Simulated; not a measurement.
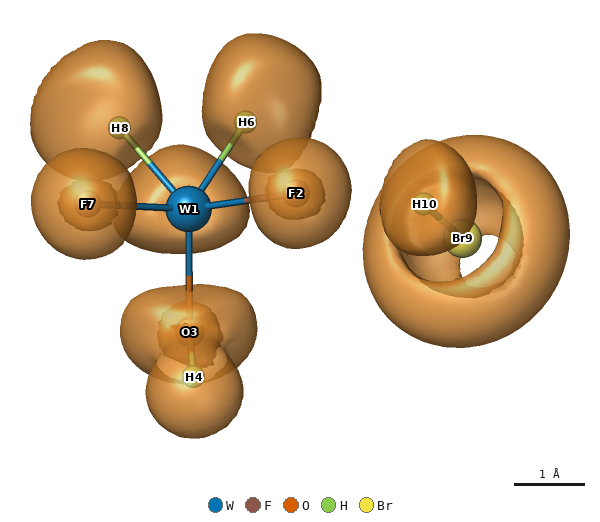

*F2H4OW···HBr. Isosurface of the ELF at 0.75 (orange), seen across its widest extent. Only the valence region is drawn (cores and ρ < 0.01 e/Å³ removed).*

Core potentials replace the inner electrons of W.

Theory: RKS revPBE-D4/def2-SVP.

```yaml
atoms:
  - { symbol: W, position_ang: [0.1631, -0.4309, -0.0163] }
  - { symbol: F, position_ang: [0.1361, -0.2478, 1.8876] }
  - { symbol: O, position_ang: [1.9835, -0.3256, -0.6030] }
  - { symbol: H, position_ang: [2.5136, -1.0109, -0.1294] }
  - { symbol: H, position_ang: [0.2660, 0.8048, -1.1488] }
  - { symbol: H, position_ang: [-0.7681, 0.9586, 0.2121] }
  - { symbol: F, position_ang: [-0.3859, -2.2183, -0.3339] }
  - { symbol: H, position_ang: [-1.0971, -0.2488, -1.1219] }
  - { symbol: Br, position_ang: [1.6012, 2.8225, 2.1577] }
  - { symbol: H, position_ang: [0.8318, 1.6762, 2.5662] }
```

Identify the bonds, lone pairs and shells in this picture.

Answer. The surface consists of four regions around hydrogen nuclei, one ring or bowl of non-bonding electrons around Br, two regions wrapped around F (the valence shell of each) and one joined region spread over several atoms (H, O), in which their bonds and any lone pairs are merged.

Values along some short contacts:
F2···H10 (2.16 Å): the ELF dips to about 0.05 between them. W–F (1.90 Å): the ELF peaks at about 0.85 in the valence shell of F, 0.5 Å from its nucleus, and drops to about 0.20 between the two atoms.

Run time: the revPBE-D4/def2-SVP relaxation behind this (10 atoms in its input) took 23 s (wall time) on 4 threads of Arm Neoverse V2, with a peak memory of 0.19 GiB. Command: `dft run input.yaml --threads 4 --pin off --max-ram 5120MiB --backend cpu --events-out ev --progress --plain --runs-dir out`. The host was shared with other jobs. The program was a development build.
